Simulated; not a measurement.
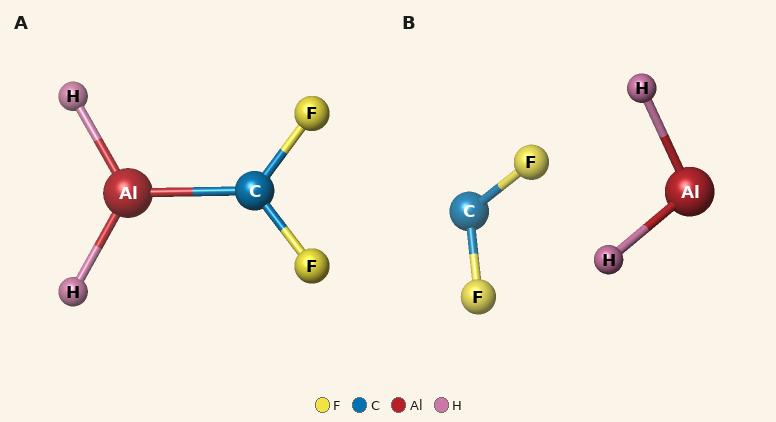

2 stationary structures of one formula. The species has charge −1 and is a spin singlet. Geometries: PBE0-D4/def2-TZVPD. Electronic energies: RHF-CCSD(T) (frozen core)/def2-TZVPPD, without zero-point energy. No frequency run is at hand to confirm each as a minimum.

Rank them by energy, lowest first.

Answer. A is lowest (C2v); B lies 2.608 eV above it (C1).

Give E(B) − E(A) in eV at these levels too: RHF-CCSD(T) (frozen core)/def2-TZVPPD; PBE0-D4/def2-TZVPD; PBE-D4/def2-TZVPPD; PBE0-D4/def2-TZVPPD; B3LYP-D4/def2-TZVPPD; r2SCAN-D4/def2-TZVPPD; ωB97M-V/def2-TZVPPD.

| level | E(B) − E(A) (eV) |
| --- | --- |
| RHF-CCSD(T) (frozen core)/def2-TZVPPD | +2.608 |
| PBE0-D4/def2-TZVPD | +2.694 |
| PBE-D4/def2-TZVPPD | +2.541 |
| PBE0-D4/def2-TZVPPD | +2.697 |
| B3LYP-D4/def2-TZVPPD | +2.601 |
| r2SCAN-D4/def2-TZVPPD | +2.694 |
| ωB97M-V/def2-TZVPPD | +2.561 |

Run times: 14 timed runs behind this (inputs of 6 atoms) needed 3.5 s to 2.2 min of wall time each (median 13 s), on 2 threads of Arm Neoverse N1. The hosts were shared with other jobs. The program was a development build.
